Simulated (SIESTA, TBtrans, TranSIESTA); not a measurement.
# Green-function transport: K chain with an F atom on top of one atom (relaxed at zero bias, lead layers held), part 3 of 5

Wanted: T(E) and the current-voltage curve of K chain with an F atom on top of one atom (relaxed at zero bias, lead layers held). The current runs along the third cell vector; the first and last atoms are layers of the leads.

SIESTA 5.4.2, TranSIESTA 5.4.2 and TBtrans 5.4.2; PBE, numerical atomic orbitals (DZP), PseudoDojo norm-conserving files converted to PSML; Green functions with half-infinite leads (the session's first sound run).

So far, transmission at the Fermi level: step 5 (T(E) at 0 V) 0.574. Also open channels of the lead: step 5 1.000.

### Step 6. The open system under bias, bias 0.1 V

This step: PBE, numerical atomic orbitals (DZP), PseudoDojo norm-conserving files converted to PSML; open system by non-equilibrium Green functions (TranSIESTA 5.4.2).

The lower lead's level is set to +0.05 eV and the upper one's to -0.05 eV. The run starts from the density of the voltage before, since a large jump in bias often fails to converge.

DEV.fdf reads:

```
SystemLabel DEV
NumberOfAtoms 10
NumberOfSpecies 2
%block ChemicalSpeciesLabel
  1 19 K
  2 9 F
%endblock ChemicalSpeciesLabel
LatticeConstant 1.0 Ang
%block LatticeVectors
  9.000000 0.000000 0.000000
  0.000000 9.000000 0.000000
  0.000000 0.000000 36.900000
%endblock LatticeVectors
AtomicCoordinatesFormat Ang
%block AtomicCoordinatesAndAtomicSpecies
  4.500000 4.500000 2.050000 1
  4.500000 4.500000 6.150000 1
  4.533087 4.500000 10.346603 1
  4.341826 4.500000 14.412952 1
  4.574560 4.500002 18.450846 1
  6.832119 4.499990 18.447337 2
  4.341561 4.500000 22.487109 1
  4.533239 4.500000 26.552769 1
  4.500000 4.500000 30.750000 1
  4.500000 4.500000 34.850000 1
%endblock AtomicCoordinatesAndAtomicSpecies
XC.Functional GGA
XC.Authors PBE
PAO.BasisSize DZP
PAO.EnergyShift 0.01 Ry
PAO.SplitNorm 0.15
Mesh.Cutoff 300 Ry
ElectronicTemperature 300 K
Spin non-polarized
MaxSCFIterations 120
SCF.MustConverge true
SCF.DM.Tolerance 0.002
SCF.H.Tolerance 0.03 eV
TS.SCF.DM.Tolerance 0.0001
TS.SCF.H.Tolerance 3.675e-04 Ry
SCF.Mixer.Method Pulay
SCF.Mixer.Weight 0.1
SCF.Mixer.History 4
WriteMullikenPop 1
%block kgrid.MonkhorstPack
  1 0 0 0.0
  0 1 0 0.0
  0 0 5 0.0
%endblock kgrid.MonkhorstPack
%block TS.Elecs
  Left
  Right
%endblock TS.Elecs
%block TS.Elec.Left
  HS ELEC.TSHS
  DM-init bulk
  chemical-potential Left
  semi-inf-direction -A3
  electrode-position 1
  bulk true
  Eta 0.0001 eV
  Out-of-core true
  tbt.Out-of-core false
%endblock TS.Elec.Left
%block TS.Elec.Right
  HS ELEC.TSHS
  DM-init bulk
  chemical-potential Right
  semi-inf-direction +A3
  electrode-position end -1
  bulk true
  Eta 0.0001 eV
  Out-of-core true
  tbt.Out-of-core false
%endblock TS.Elec.Right
%block TS.ChemPots
  Left
  Right
%endblock TS.ChemPots
%block TS.ChemPot.Left
  mu V/2
  contour.eq
    begin
      C-Left
      T-Left
    end
%endblock TS.ChemPot.Left
%block TS.Contour.C-Left
  part circle
  from -60.0 eV + V/2 to -10 kT + V/2
  points 40
  method g-legendre
%endblock TS.Contour.C-Left
%block TS.Contour.T-Left
  part tail
  from prev to inf
  points 10
  method g-fermi
%endblock TS.Contour.T-Left
%block TS.ChemPot.Right
  mu -V/2
  contour.eq
    begin
      C-Right
      T-Right
    end
%endblock TS.ChemPot.Right
%block TS.Contour.C-Right
  part circle
  from -60.0 eV - V/2 to -10 kT - V/2
  points 40
  method g-legendre
%endblock TS.Contour.C-Right
%block TS.Contour.T-Right
  part tail
  from prev to inf
  points 10
  method g-fermi
%endblock TS.Contour.T-Right
TS.Elecs.Neglect.Principal true
TS.Contours.Eq.Pole 2.5 eV
%block TS.Contours.nEq
  neq
%endblock TS.Contours.nEq
%block TS.Contour.nEq.neq
  part line
  from -|V|/2 - 5 kT to |V|/2 + 5 kT
  delta 0.02 eV
  method mid-rule
%endblock TS.Contour.nEq.neq
SaveElectrostaticPotential true
DM.UseSaveDM true
SolutionMethod transiesta
TS.Voltage 0.1 eV
TS.SCF.dQ.Converge false
TS.Contours.nEq.Eta 0.005 eV
```

The run is started by

```sh
$ OMP_NUM_THREADS=1 mpirun -n 4 siesta DEV.fdf > main.scf0.1.out
```

Output:

```text
[set-up: chosen lines alone; mixer, timer, moment and ruler lines and repeats of a warning are left out throughout]
                           *  WELCOME TO SIESTA  *
reinit: Reading from file DEV.fdf
reinit: System Label: DEV
Semicore shell(s) with  8 electrons included in the valence for K
# WARNING: This information might be incomplete!
siesta: System type = bulk
initatomlists: Number of atoms, orbitals, and projectors:     10    94   175
redata: Spin configuration                          = none
redata: Mesh Cutoff                                 =   300.0000 Ry
redata: Max. number of SCF Iter                     =      120
Total number of electrons:    88.000000
siesta: k-grid: Number of k-points = 3
ts: Voltage                                         =    0.1000 Volts
ts: Electronic temperature                          =  300.000000 K
ts: Solution method                                 =    BTD
ts:           >> Electrodes <<
ts: >> Left
ts:   Semi-infinite direction for electrode         = negative wrt. E3
ts:   Chemical shift                                =    0.050000 eV
ts:   Electronic temperature                        =  300.000000 K
ts:   Bulk H, S in electrode region                 =    T
ts: >> Right
ts:   Semi-infinite direction for electrode         = positive wrt. E3
ts:   Chemical shift                                =   -0.050000 eV
ts:   Electronic temperature                        =  300.000000 K
ts:   Bulk H, S in electrode region                 =    T
ts:            >> Residual contour <<
ts:    Number of poles                              =   16
ts:    Number of poles                              =   16
ts:          >> Equilibrium contour <<
ts:         >> non-Equilibrium contour <<
 Left principal cell is perfect!
 Right principal cell is perfect!
Attempting to read DM, EDM from TSDE file... Succeeded...
                     *  WELCOME TO TRANSIESTA  *
InitMesh: MESH = 96 x 96 x 400 = 3686400
InitMesh: Mesh cutoff (required, used) =   300.000   314.456 Ry
[...]
transiesta: Charge distribution, target =     88.00000
Total charge                  [Q]  :     87.94455
Device                        [D]  :     51.69753
Left                          [E1] :    17.72939
Left                 / device [C1] :     0.25880
Right                         [E2] :    17.72939
Right                / device [C2] :     0.25883
Other                         [O]  :      0.27061
Excess charge                [dQ]  : -5.54466E-02
ts-q:         D        E1        C1        E2        C2         dQ
ts-q:    51.693    17.729     0.266    17.729     0.251 -0.605E-01
[...]
iscf     Eharris(eV)        E_KS(eV)     FreeEng(eV)     dDmax    Ef(eV) dHmax(eV)
ts-scf:    1    -9595.681844    -9595.716818    -9595.716818  0.024816 -2.306367  0.281847
ts-q:    51.706    17.729     0.255    17.729     0.263 -0.468E-01
ts-scf:    2    -9595.783247    -9595.758221    -9595.758221  0.021212 -2.306367  0.265437
ts-q:    51.695    17.729     0.260    17.729     0.257 -0.581E-01
ts-scf:    3    -9595.699295    -9595.730888    -9595.730888  0.009020 -2.306367  0.041273
ts-q:    51.699    17.729     0.261    17.729     0.257 -0.538E-01
ts-scf:    4    -9595.753944    -9595.742523    -9595.742523  0.002204 -2.306367  0.029627
ts-q:    51.697    17.729     0.260    17.729     0.257 -0.562E-01
ts-scf:    5    -9595.730219    -9595.736343    -9595.736343  0.002259 -2.306367  0.013974
ts-q:    51.698    17.729     0.260    17.729     0.257 -0.557E-01
ts-scf:    6    -9595.739177    -9595.737765    -9595.737765  0.000741 -2.306367  0.007298
ts-q:    51.698    17.729     0.259    17.729     0.258 -0.554E-01
ts-scf:    7    -9595.740071    -9595.738919    -9595.738919  0.000648 -2.306367  0.000923
ts-q:    51.698    17.729     0.259    17.729     0.258 -0.555E-01
ts-scf:    8    -9595.738386    -9595.738652    -9595.738652  0.000016 -2.306367  0.000678
SCF Convergence by DM+H criterion
max |DM_out - DM_in|         :     0.0000163652
max |H_out - H_in|      (eV) :     0.0006776517
     Q(TS) - Q(dev)          :    -0.0554931446
SCF cycle converged after 8 iterations
[...]
siesta: E_KS(eV) =            -8018.8303
[...]
Max    0.176440    constrained
[...]
Max    0.176440    constrained
[...]
transiesta: Charge distribution, target =     88.00000
Total charge                  [Q]  :     87.94451
Device                        [D]  :     51.69768
Left                          [E1] :    17.72939
Left                 / device [C1] :     0.25930
Right                         [E2] :    17.72939
Right                / device [C2] :     0.25813
Other                         [O]  :      0.27061
Excess charge                [dQ]  : -5.54931E-02
[...]
siesta: Final energy (eV):
siesta:  Band Struct. =   -1689.512833
siesta:       Kinetic =    2967.789652
siesta:       Hartree =    4798.455376
siesta:         Edftu =       0.000000
siesta:       Eso     =       0.000000
siesta:    Ext. field =       0.000000
siesta:         Exch. =   -1595.083699
siesta:         Corr. =    -113.179498
siesta:     Bulk bias =       0.000000
siesta:   Exch.-corr. =   -1708.263197
siesta:  Ion-electron =  -12650.119989
siesta:       Ion-ion =   -1426.692187
siesta:       Ekinion =       0.000000
siesta: D3 dispersion =       0.000000
siesta:         Total =   -8018.830345
ts:         E-dN  =      -0.070622
ts:     Band Stru =    -962.934239
ts:       Kinetic =    1848.344221
ts:      Ion-elec =  -13107.582865
ts:         Total =   -9595.738652
siesta:         Fermi =      -2.306367
siesta: Atomic forces (eV/Ang):
siesta:      1    0.000137    0.000000    0.002238
siesta:      2   -0.001069    0.000000   -0.114066
siesta:      3    0.006048   -0.000000    0.127277
siesta:      4   -0.000480   -0.000000   -0.006787
siesta:      5   -0.027731    0.000000   -0.011897
siesta:      6    0.017948   -0.000001    0.009903
siesta:      7    0.002433   -0.000000    0.010220
siesta:      8    0.006294   -0.000000   -0.176440
siesta:      9   -0.001430    0.000000    0.163223
siesta:     10    0.000118    0.000000   -0.010292
siesta: ----------------------------------------
siesta:    Tot    0.002268   -0.000001   -0.006622
[...]
WARNING: BASIS_ENTHALPY and BASIS_HARRIS_ENTHALPY files are deprecated. They will be removed in future releases.
[...]
Mulliken Atomic Populations:
Atom #   charge [q] valence [e]  Species
     1    -0.000008    9.000008  K
     2     0.005659    8.994341  K
     3     0.000623    8.999377  K
     4     0.151455    8.848545  K
     5     0.323972    8.676028  K
     6    -0.592578    7.592578  F
     7     0.167442    8.832558  K
     8    -0.007312    9.007312  K
     9     0.006138    8.993862  K
    10     0.000101    8.999899  K
--------------------
 Total     0.055493
dhscf: Vacuum level (max, mean) =    0.729185    0.060937 eV
[...]
Job completed
Job completed
```

Wall time 13 s (4 MPI ranks of Arm Neoverse V2, shared host); peak memory 1.2 GiB.

Numbers from this step:

```yaml
excess_charge_of_the_open_region: -0.0555 e
```

Electrostatic, mean over the points within 1.5 Å of the atoms' projections. The potential energy less that at 0 V, bias 0.1 V by z:

| z (Å) | potential energy less that at 0 V, bias 0.1 V (eV) |
| --- | --- |
| 0.0 | 0.0500 |
| 2.5 | 0.0488 |
| 5.0 | 0.0487 |
| 7.5 | 0.0496 |
| 10.0 | 0.0214 |
| 12.5 | 0.0209 |
| 15.0 | 0.0340 |
| 17.5 | 0.00916 |
| 20.0 | -0.0228 |
| 22.5 | -0.0343 |
| 25.0 | -0.0177 |
| 27.5 | -0.0288 |
| 30.0 | -0.0515 |
| 32.5 | -0.0487 |
| 35.0 | -0.0493 |

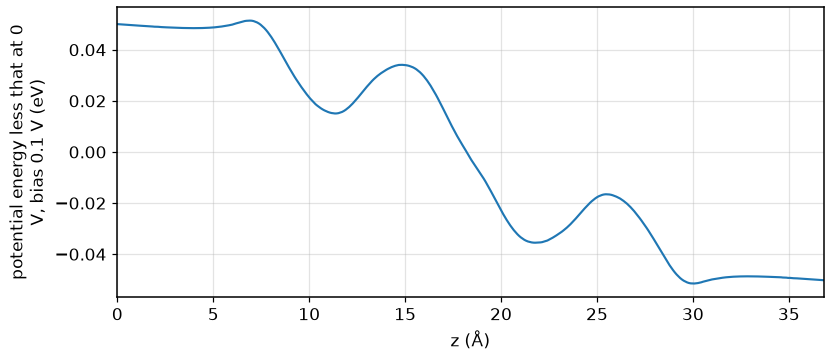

Potential energy less that at 0 V, bias 0.1 V, plotted against z.

The open region is not held to a fixed charge; it ends 0.056 electron under neutrality, which can shift levels. Over a third of the bias falls in the electrode layers or within 2 Å of them; a longer scattering region was not tried.

### Step 7. Transmission and current under bias, bias 0.1 V

This step: PBE, numerical atomic orbitals (DZP), PseudoDojo norm-conserving files converted to PSML; open system by non-equilibrium Green functions (TBtrans 5.4.2).

The transmission is formed anew from the Hamiltonian under bias, and the current is its integral weighted by the difference of the leads' Fermi functions.

TBT.fdf reads:

```
TS.Voltage 0.1 eV
%block TBT.k
  1 0 0 0.0
  0 1 0 0.0
  0 0 1 0.0
%endblock TBT.k
%block TBT.Contour.line
  from -2.0125 eV to 2.0125 eV
  delta 0.025 eV
  method mid-rule
%endblock TBT.Contour.line
TBT.T.Bulk true
TBT.DOS.Gf true
TBT.T.Eig 3
TBT.Elecs.Eta 0.0001 eV
TBT.DOS.A true
TBT.Current.Orb true
%include DEV.fdf
```

The run is started by

```sh
$ OMP_NUM_THREADS=1 mpirun -n 4 tbtrans TBT.fdf > main.tbt0.1.out
```

Output:

```text
[set-up: chosen lines alone; mixer, timer, moment and ruler lines and repeats of a warning are left out throughout]
                           *  WELCOME TO TBtrans  *
reinit: Reading from file TBT.fdf
reinit: System Label: DEV
tbt: Number of transport k-points = 1
tbt: Electronic temperature (reference)             =  300.0000 K
tbt: Voltage                                        =    0.1000 Volts
tbt:           >> Electrodes <<
tbt: >> Left
tbt:   Chemical shift                               =    0.050000 eV
tbt:   Electronic temperature                       =  300.000000 K
tbt:   Electrode self-energy imaginary Eta          =  0.1000E-03 eV
tbt: >> Right
tbt:   Chemical shift                               =   -0.050000 eV
tbt:   Electronic temperature                       =  300.000000 K
tbt:   Electrode self-energy imaginary Eta          =  0.1000E-03 eV
ts:              >> TBtrans contour <<
 Left principal cell is perfect!
 Right principal cell is perfect!
Region (6): [A]-device
  [ 3 -- 8 ]
  [ 1 -- 2 ]
  [ 3 -- 4 ]
  [ 9 -- 10 ]
  [ 7 -- 8 ]
Region (3): [TRI] device region
tbt: [memory] sum of electrode and sparse: 216.227 kB
tbt: Estimated file size of DEV.TBT.nc: 1.876 MB
[...]
Currents (ensure entire Fermi function window):
Left -> Right, V [V] / I [A]: 0.100000     V / 0.217019E-05 A
Left -> Right, V [V] / P [W]: 0.100000     V / -.100655E-06 W
```

It took 0.65 s on 4 MPI ranks; peak memory 0.19 GiB.

Numbers from this step:

- transmission at the Fermi level: 0.5707
- current: 4.34e-6 A, both spins

One spin; bias 0.1 V; set to 0 where a lead has no channel. Transmission against energy, zero at the mean Fermi level:

| energy (eV) | transmission |
| --- | --- |
| -2.000 | 0 |
| -1.800 | 0 |
| -1.600 | 0 |
| -1.400 | 0 |
| -1.200 | 0 |
| -1.000 | 0 |
| -0.800 | 0 |
| -0.600 | 0 |
| -0.400 | 0.0636 |
| -0.200 | 0.299 |
| 0.000 | 0.571 |
| 0.200 | 0.607 |
| 0.400 | 0.649 |
| 0.600 | 0.794 |
| 0.800 | 0.956 |
| 0.975 | 0.999 |
| 1.000 | 0.999 |
| 1.200 | 0.968 |
| 1.400 | 0.917 |
| 1.600 | 0.221 |
| 1.650 | 0.448 |
| 1.800 | 0.0792 |
| 2.000 | 0.231 |

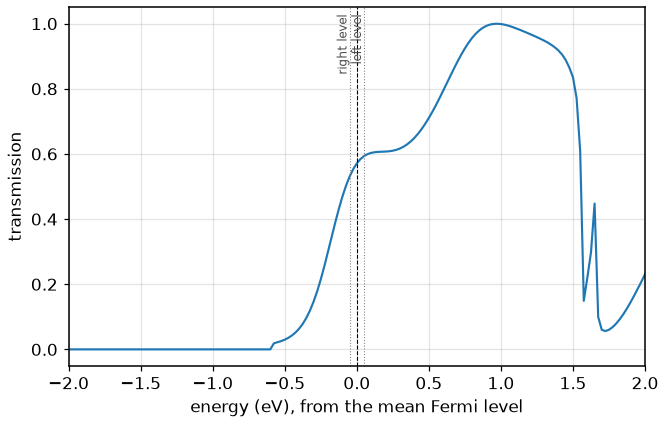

Transmission against energy.

The current is 4.34 μA for both spins, so I/V is 0.560 G0. TBtrans prints one spin, half of that. By hand: Landauer's sum over the window from -0.05 to 0.05 eV: T at five even points is 0.530, 0.553, 0.571, 0.584, 0.593, Simpson's rule gives a mean of 0.568, and I ≈ 77.48 µS × 0.568 × 0.1 V = 4.40 μA, with sharp Fermi edges.

### Step 8. The open system under bias, bias 0.2 V

This step: PBE, numerical atomic orbitals (DZP), PseudoDojo norm-conserving files converted to PSML; open system by non-equilibrium Green functions (TranSIESTA 5.4.2).

The bias moves on to 0.2 V from the last converged density.

DEV.fdf: that of step 6 with these lines changed.

```diff
@@ -133,3 +133,3 @@
 SolutionMethod transiesta
-TS.Voltage 0.1 eV
+TS.Voltage 0.2 eV
 TS.SCF.dQ.Converge false
```

The run is started by

```sh
$ OMP_NUM_THREADS=1 mpirun -n 4 siesta DEV.fdf > main.scf0.2.out
```

Output:

```text
[...]
initatomlists: Number of atoms, orbitals, and projectors:     10    94   175
siesta: k-grid: Number of k-points = 3
ts: Voltage                                         =    0.2000 Volts
Attempting to read DM, EDM from TSDE file... Succeeded...
InitMesh: MESH = 96 x 96 x 400 = 3686400
[...]
iscf     Eharris(eV)        E_KS(eV)     FreeEng(eV)     dDmax    Ef(eV) dHmax(eV)
[...]
ts-scf:    6    -9595.723631    -9595.721155    -9595.721155  0.000810 -2.306367  0.008903
ts-q:    51.698    17.729     0.260    17.729     0.257 -0.558E-01
[...]
ts-q:    51.698    17.729     0.260    17.729     0.257 -0.557E-01
ts-scf:    9    -9595.723189    -9595.723265    -9595.723265  0.000060 -2.306367  0.000947
[...]
SCF Convergence by DM+H criterion
max |DM_out - DM_in|         :     0.0000600152
max |H_out - H_in|      (eV) :     0.0009470158
     Q(TS) - Q(dev)          :    -0.0557294390
SCF cycle converged after 9 iterations
Total charge                  [Q]  :     87.94427
Excess charge                [dQ]  : -5.57294E-02
siesta:         Total =   -8018.814959
siesta:         Fermi =      -2.306367
dhscf: Vacuum level (max, mean) =    0.725901    0.059347 eV
Job completed
```

Wall time 14 s (4 MPI ranks); peak memory 1.2 GiB.

Electrostatic, mean over the points within 1.5 Å of the atoms' projections. Table of potential energy less that at 0 V, bias 0.2 V by z:

| z (Å) | potential energy less that at 0 V, bias 0.2 V (eV) |
| --- | --- |
| 0 | 0.100 |
| 5 | 0.0974 |
| 10 | 0.0427 |
| 15 | 0.0673 |
| 20 | -0.0523 |
| 25 | -0.0384 |
| 30 | -0.103 |
| 35 | -0.0987 |

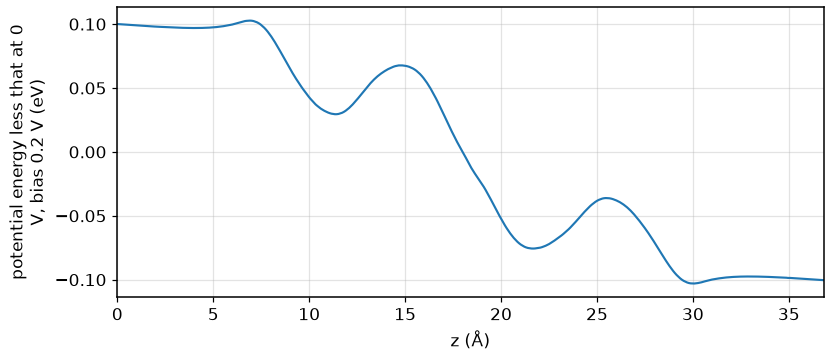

Potential energy less that at 0 V, bias 0.2 V against z.

The open region is not held to a fixed charge; it ends 0.056 electron under neutrality, which can shift levels. Over a third of the bias falls in the electrode layers or within 2 Å of them; a longer scattering region was not tried.

### Step 9. Transmission and current under bias, bias 0.2 V

This step: PBE, numerical atomic orbitals (DZP), PseudoDojo norm-conserving files converted to PSML; open system by non-equilibrium Green functions (TBtrans 5.4.2).

TBT.fdf: that of step 7 with these lines changed.

```diff
@@ -1,2 +1,2 @@
-TS.Voltage 0.1 eV
+TS.Voltage 0.2 eV
 %block TBT.k
```

The run is started by

```sh
$ OMP_NUM_THREADS=1 mpirun -n 4 tbtrans TBT.fdf > main.tbt0.2.out
```

Output:

```text
[set-up: chosen lines alone; mixer, timer, moment and ruler lines and repeats of a warning are left out throughout]
                           *  WELCOME TO TBtrans  *
reinit: Reading from file TBT.fdf
reinit: System Label: DEV
tbt: Number of transport k-points = 1
tbt: Electronic temperature (reference)             =  300.0000 K
tbt: Voltage                                        =    0.2000 Volts
tbt:           >> Electrodes <<
tbt: >> Left
tbt:   Chemical shift                               =    0.100000 eV
tbt:   Electronic temperature                       =  300.000000 K
[...]
tbt:   Chemical shift                               =   -0.100000 eV
tbt:   Electronic temperature                       =  300.000000 K
tbt:   Electrode self-energy imaginary Eta          =  0.1000E-03 eV
ts:              >> TBtrans contour <<
 Left principal cell is perfect!
 Right principal cell is perfect!
Region (6): [A]-device
  [ 3 -- 8 ]
  [ 1 -- 2 ]
  [ 3 -- 4 ]
  [ 9 -- 10 ]
  [ 7 -- 8 ]
Region (3): [TRI] device region
tbt: [memory] sum of electrode and sparse: 216.227 kB
tbt: Estimated file size of DEV.TBT.nc: 1.876 MB
[...]
Currents (ensure entire Fermi function window):
Left -> Right, V [V] / I [A]: 0.200000     V / 0.421124E-05 A
Left -> Right, V [V] / P [W]: 0.200000     V / -.390225E-06 W
```

It took 0.65 s on 4 MPI ranks; peak memory 0.19 GiB.

One spin; bias 0.2 V; set to 0 where a lead has no channel. Transmission against energy, zero at the mean Fermi level:

| energy (eV) | transmission |
| --- | --- |
| -2.0000 | 0 |
| -1.7500 | 0 |
| -1.5000 | 0 |
| -1.2500 | 0 |
| -1.0000 | 0 |
| -0.7500 | 0 |
| -0.5000 | 0.0402 |
| -0.2500 | 0.221 |
| 0.0000 | 0.560 |
| 0.2500 | 0.617 |
| 0.5000 | 0.720 |
| 0.7500 | 0.928 |
| 1.0000 | 0.997 |
| 1.2500 | 0.953 |
| 1.5000 | 0.606 |
| 1.6250 | 0.225 |
| 1.7500 | 0.0684 |
| 2.0000 | 0.239 |

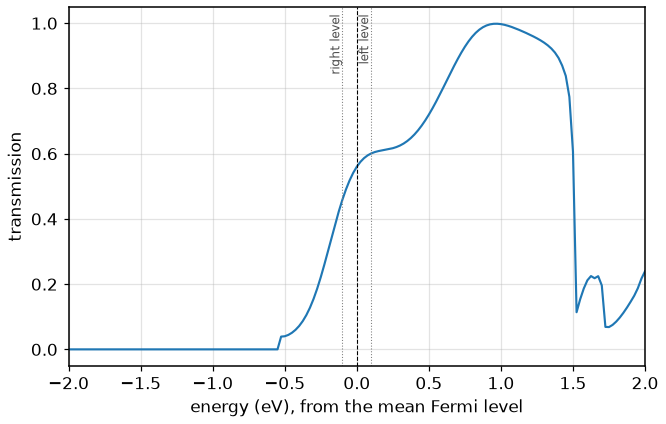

Transmission, plotted against energy.

The current is 8.42 μA for both spins, so I/V is 0.544 G0. TBtrans prints one spin, half of that. By hand: Landauer's sum over the window from -0.1 to 0.1 eV: T at five even points is 0.459, 0.518, 0.560, 0.586, 0.601, Simpson's rule gives a mean of 0.550, and I ≈ 77.48 µS × 0.550 × 0.2 V = 8.52 μA, with sharp Fermi edges.

(Continued in part 4 of 5.)

[Logs are printed without paths, hosts, clocks, repeated set-up lines and the standing remarks that a program may print on its own settings, such as how far it seeks lower states.]

[Hosts, paths, dates, database ids (printed as entryN), source tags and the programs' standing remarks are cut or masked in the printed files.]

[The hand estimate by Mott's formula is printed only where it lies within 25 % of the full integral.]
